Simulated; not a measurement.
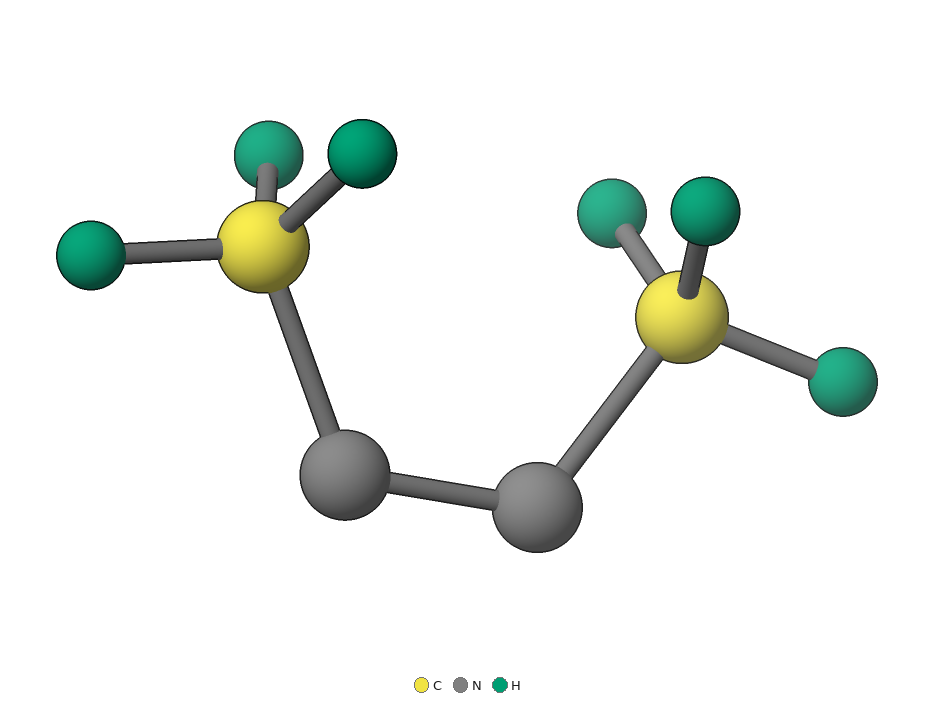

The picture shows the input geometry.

The calculation was set up as follows.

```yaml
crystal:
  periodic: [false, false, false]
  atoms:
    - {symbol: C, position_ang: [0.341017, 1.294356, 0.100545]}
    - {symbol: N, position_ang: [0.103105, 0.455033, 1.275629]}
    - {symbol: N, position_ang: [-0.207302, -0.726156, 1.128979]}
    - {symbol: C, position_ang: [-0.335904, -1.280992, -0.219121]}
    - {symbol: H, position_ang: [1.161788, 0.902229, -0.509476]}
    - {symbol: H, position_ang: [0.599190, 2.291899, 0.448883]}
    - {symbol: H, position_ang: [-0.549794, 1.353588, -0.533857]}
    - {symbol: H, position_ang: [-0.614039, -2.328284, -0.124588]}
    - {symbol: H, position_ang: [-1.104660, -0.754626, -0.794883]}
    - {symbol: H, position_ang: [0.606589, -1.207048, -0.772110]}
basis:
  gaussian: {orbitals: def2-SVP}
hamiltonian: {xc: {name: PBE}, dispersion: d4}
md: {timestep: 1 fs, n_steps: 20, ensemble: nvt_langevin, temperature: 1500, initial_velocities: maxwell_boltzmann, friction: 0.01, seed: 202}
```

Command:

```sh
dft run in.yaml --threads 2 --pin off --events-out ev --progress --plain --max-ram 22528MiB --backend cpu
```

Result (its end):

```
mean field -5138.32218173 eV, -188.8298572988 hartree, gradient 2.4e-5 eV, S^2 0.000000; 1 other end points of the search recorded, 0 dependent functions left out
the calculation of the forces begins
reference -5138.32220962 eV, -188.8298583236 hartree; 16, 16 occupied and 70, 70 virtual orbitals, 1008 factors
md step    20: t =    20.00 fs  T =   679.4 K  F+E_penalty+E_count = -5138.47008385 eV  E_kin = 0.878247 eV  (50 SCF iters, 3 dispersion substeps)
Total energy: -5138.47011174 eV, -188.8352936262 hartree
Atom 0 at     0.564836     1.207078     0.095663 Å, force     2.765724     2.569462     0.116014 eV/Å
Atom 1 at     0.115081     0.401971     1.405242 Å, force    -1.160750     0.563036    -2.533229 eV/Å
Atom 2 at    -0.513354    -0.663406     1.194804 Å, force     1.756813    -0.645725    -0.521395 eV/Å
Atom 3 at    -0.390726    -1.346392    -0.150277 Å, force    -1.276464     5.690507    -0.326419 eV/Å
Atom 4 at     1.534039     0.900958    -0.468916 Å, force    -1.091945    -0.537705     0.866382 eV/Å
Atom 5 at     1.018111     2.273313     0.452105 Å, force    -1.393028    -2.011585    -0.205060 eV/Å
Atom 6 at    -0.135304     1.478209    -0.775196 Å, force    -0.025504    -0.714111     1.307307 eV/Å
Atom 7 at    -0.227974    -2.329535    -0.096840 Å, force     0.636526    -4.664608     0.707116 eV/Å
Atom 8 at    -1.246702    -1.134501    -0.786969 Å, force    -1.558958    -0.344758     0.201919 eV/Å
Atom 9 at     0.262572    -0.858075    -0.883167 Å, force     1.347587     0.095488     0.387364 eV/Å
Dipole moment:     0.103003    -0.030481    -0.654072 e Å
```

The calculation finished and met its thresholds.

Timing: the run behind this (10 atoms in its input) needed 21 s (wall time) on 2 threads of AMD EPYC 7R13. The host was shared, so the time is rough. The program was a development build.
